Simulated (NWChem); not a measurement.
**CH8FNSi2 (SMILES C[SiH2]N[SiH2]F) at 4 levels**

Aim: a comparison of 4 runs (HF/STO-3G, HF/3-21G, B3LYP/6-31G*) of CH8FNSi2. 

Program for the calculation: NWChem 7.3.0.

## Step 1: Starting point

CH8FNSi2 has 13 atoms, charge 0, and is taken as a singlet. As SMILES, `C[SiH2]N[SiH2]F`. The coordinates come from a PBE0-D4/def2-TZVP relaxation. This is one conformer, not always the lowest.

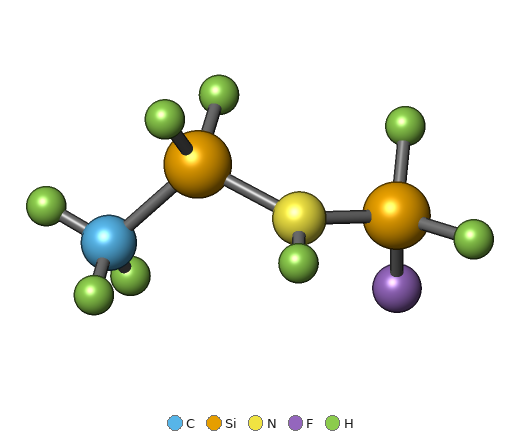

Viewed from a chosen angle; carbon blue, silicon amber, nitrogen yellow, fluorine purple, hydrogen green.

## Step 2: Energy and gradient at HF/STO-3G (run 1)

input.xyz reads:

```xyz
13
CH8FNSi2
C     -1.789000     1.041000     0.573900
Si     0.017800     0.674400     0.847600
N      0.504500    -0.857200     0.186000
Si     1.420500    -1.153000    -1.220000
F      0.520400    -1.176300    -2.547100
H     -2.023800     1.056500    -0.492900
H     -2.420300     0.286200     1.050000
H     -2.052600     2.013300     0.999100
H      0.300600     0.691100     2.309700
H      0.865900     1.689500     0.169600
H      0.100100    -1.675300     0.621400
H      2.044200    -2.493000    -1.128300
H      2.397100    -0.058500    -1.403600
```

input.nw reads:

```
START input
TITLE "CH8FNSi2"
memory 2200 mb

GEOMETRY units angstrom noautosym nocenter noautoz
   load format xyz input.xyz
END

BASIS spherical bse
   C library STO-3G
   Si library STO-3G
   N library STO-3G
   F library STO-3G
   H library STO-3G
END

SCF
   thresh 1e-08
   maxiter 80
END

TASK scf gradient
```

Run with:

```bash
nwchem input.nw > input.out
```

The program printed:

```text
[...]
  functions       =    41
[...]
  wavefunction    = RHF
[...]
         Total SCF energy =   -765.128560131032
      One-electron energy =  -1666.146506960027
      Two-electron energy =    599.434693477106
 Nuclear repulsion energy =    301.583253351888
        Time for solution =      3.6s
[...]
                         RHF ENERGY GRADIENTS
    atom               coordinates                        gradient
                 x          y          z           x          y          z
   1 C      -3.380720   1.967205   1.084514    0.004420  -0.001209   0.000142
   2 Si      0.033637   1.274431   1.601732   -0.029561  -0.011431  -0.014574
   3 N       0.953367  -1.619873   0.351489    0.002648  -0.011430   0.000393
   4 Si      2.684356  -2.178854  -2.305466   -0.034974   0.007661  -0.002166
   5 F       0.983413  -2.222885  -4.813321    0.008188  -0.000932   0.006179
   6 H      -3.824427   1.996496  -0.931446    0.000266  -0.000635  -0.009415
   7 H      -4.573704   0.540840   1.984212   -0.004543  -0.007050   0.004919
   8 H      -3.878852   3.804585   1.888025   -0.001139   0.008641   0.004876
   9 H       0.568052   1.305990   4.364700    0.007083  -0.000691   0.031921
  10 H       1.636314   3.192692   0.320498    0.020473   0.020284  -0.015814
  11 H       0.189162  -3.165858   1.174276    0.001850   0.001674  -0.001960
[...]
```

Run time: 5.1 s. Hardware: 1 thread of Intel Xeon Platinum 8375C at 2.90GHz (Ice Lake), shared host; peak memory 0.099 GiB.

## Step 3: Energy and gradient at HF/3-21G (run 2)

ch8fnsi2.xyz reads:

```xyz
13
CH8FNSi2 gradient
C     -1.789000     1.041000     0.573900
Si     0.017800     0.674400     0.847600
N      0.504500    -0.857200     0.186000
Si     1.420500    -1.153000    -1.220000
F      0.520400    -1.176300    -2.547100
H     -2.023800     1.056500    -0.492900
H     -2.420300     0.286200     1.050000
H     -2.052600     2.013300     0.999100
H      0.300600     0.691100     2.309700
H      0.865900     1.689500     0.169600
H      0.100100    -1.675300     0.621400
H      2.044200    -2.493000    -1.128300
H      2.397100    -0.058500    -1.403600
```

ch8fnsi2.nw reads:

```
echo
start ch8fnsi2
title "CH8FNSi2 gradient"
memory stack 880 mb heap 220 mb global 1100 mb
geometry noautosym nocenter noautoz
  load ch8fnsi2.xyz
end
basis spherical bse
  * library 3-21G
end
scf
  thresh 1e-08
  maxiter 80
  print low
end
task scf gradient
```

Run with:

```bash
nwchem ch8fnsi2.nw > ch8fnsi2.out
```

The program printed:

```text
[...]
  functions       =    69
[...]
  wavefunction    = RHF
[...]
         Total SCF energy =   -770.274095809154
      One-electron energy =  -1667.251108403873
      Two-electron energy =    595.393759242831
 Nuclear repulsion energy =    301.583253351888
        Time for solution =      4.2s
[...]
                         RHF ENERGY GRADIENTS
    atom               coordinates                        gradient
                 x          y          z           x          y          z
   1 C      -3.380720   1.967205   1.084514    0.018883  -0.005652   0.002371
   2 Si      0.033637   1.274431   1.601732   -0.012735  -0.006210  -0.010500
   3 N       0.953367  -1.619873   0.351489    0.007412   0.012694  -0.005205
   4 Si      2.684356  -2.178854  -2.305466   -0.024891   0.003868  -0.004469
   5 F       0.983413  -2.222885  -4.813321    0.014791   0.000919   0.021283
   6 H      -3.824427   1.996496  -0.931446    0.000364  -0.000234  -0.005023
   7 H      -4.573704   0.540840   1.984212   -0.001658  -0.003834   0.002730
   8 H      -3.878852   3.804585   1.888025    0.000047   0.004347   0.002519
   9 H       0.568052   1.305990   4.364700   -0.000248  -0.001346  -0.000840
  10 H       1.636314   3.192692   0.320498    0.000459  -0.001580  -0.000454
  11 H       0.189162  -3.165858   1.174276   -0.002656  -0.003088   0.000122
[...]
```

Run time: 6 s. Hardware: 1 thread of Intel Xeon Platinum 8375C at 2.90GHz (Ice Lake), shared host; peak memory 0.099 GiB.

Run 3 isn't shown in full; the table further down has it.

## Step 4: Energy and gradient at B3LYP/6-31G(d) (spherical functions) (run 4)

work.nw reads:

```
start work
title "CH8FNSi2"
memory stack 880 mb heap 220 mb global 1100 mb
geometry noautosym nocenter noautoz
 C     -1.789000     1.041000     0.573900
 Si     0.017800     0.674400     0.847600
 N      0.504500    -0.857200     0.186000
 Si     1.420500    -1.153000    -1.220000
 F      0.520400    -1.176300    -2.547100
 H     -2.023800     1.056500    -0.492900
 H     -2.420300     0.286200     1.050000
 H     -2.052600     2.013300     0.999100
 H      0.300600     0.691100     2.309700
 H      0.865900     1.689500     0.169600
 H      0.100100    -1.675300     0.621400
 H      2.044200    -2.493000    -1.128300
 H      2.397100    -0.058500    -1.403600
end
basis spherical bse
 * library 6-31G*
end
dft
 xc b3lyp
 mult 1
 grid fine
 convergence energy 1e-08
 iterations 100
 mulliken
 noprint "final vectors analysis"
end
task dft gradient
```

Run with:

```bash
nwchem work.nw > work.out
```

The program printed:

```text
[...]
          Wavefunction type:  closed shell.
          No. of atoms     :    13
          No. of electrons :    58
[...]
          Charge           :     0
          Spin multiplicity:     1
[...]
          AO basis - number of functions:    94
[...]
              XC Information
              --------------
                         B3LYP Method XC Potential
                     Hartree-Fock (Exact) Exchange  0.200
                        Slater Exchange Functional  0.800 local
                    Becke 1988 Exchange Functional  0.720 non-local
              Lee-Yang-Parr Correlation Functional  0.810
                  VWN I RPA Correlation Functional  0.190 local
[...]
 d= 0,ls=0.0,diis     1   -776.5348102114 -1.08D+03  1.28D-02  6.82D-01     3.8
[...]
 d= 0,ls=0.0,diis    10   -776.6118446151 -9.50D-10  1.44D-07  3.35D-10    30.4
         Total DFT energy =     -776.611844615084
      One electron energy =    -1673.344034685857
           Coulomb energy =      663.021168488527
    Exchange-Corr. energy =      -67.872231769641
 Nuclear repulsion energy =      301.583253351888
[...]
  wavefunction    = closed shell
                         DFT ENERGY GRADIENTS
    atom               coordinates                        gradient
                 x          y          z           x          y          z
   1 C      -3.380720   1.967205   1.084514    0.002778  -0.001011   0.000090
   2 Si      0.033637   1.274431   1.601732   -0.003620  -0.006154  -0.003780
   3 N       0.953367  -1.619873   0.351489   -0.000619   0.002559  -0.003081
   4 Si      2.684356  -2.178854  -2.305466   -0.009613   0.001026   0.001636
   5 F       0.983413  -2.222885  -4.813321    0.006747   0.000519   0.010244
   6 H      -3.824427   1.996496  -0.931446    0.001193  -0.000222   0.001936
   7 H      -4.573704   0.540840   1.984212    0.002036   0.001205  -0.000689
   8 H      -3.878852   3.804585   1.888025    0.001333  -0.002037  -0.000670
   9 H       0.568052   1.305990   4.364700   -0.000182  -0.000351  -0.000773
  10 H       1.636314   3.192692   0.320498   -0.000056  -0.000343  -0.000294
  11 H       0.189162  -3.165858   1.174276    0.001775   0.004175  -0.002112
[...]
```

It took 40 s on 1 thread of Intel Xeon Platinum 8375C at 2.90GHz (Ice Lake), shared host; peak memory 0.13 GiB.

## Step 5: Overview of the runs

| run | level | Cartesian functions | iteration cap | energy (Eh) | largest force (eV/Å) | wall time |
| --- | --- | --- | --- | --- | --- | --- |
| 1 | HF/STO-3G | no | 80 | -765.128560 | 1.844 | 5.1 s |
| 2 | HF/3-21G | no | 80 | -770.274096 | 1.334 | 6 s |
| 3 | B3LYP/6-31G* (Cartesian functions) | yes | 100 | -776.618429 | 0.577 | 41 s |
| 4 | B3LYP/6-31G* (spherical functions) | no | 100 | -776.611845 | 0.631 | 40 s |

## Step 6: Summary of results

| quantity | value |
| --- | --- |
| run 4: total energy | -776.61184 Eh |
| run 4: dipole moment | 1.80 D |
| run 4: largest force on an atom | 0.631 eV/Å |

In run 1 the basis is minimal, so the values are rough. All runs together took 92 s, the longest 41 s.
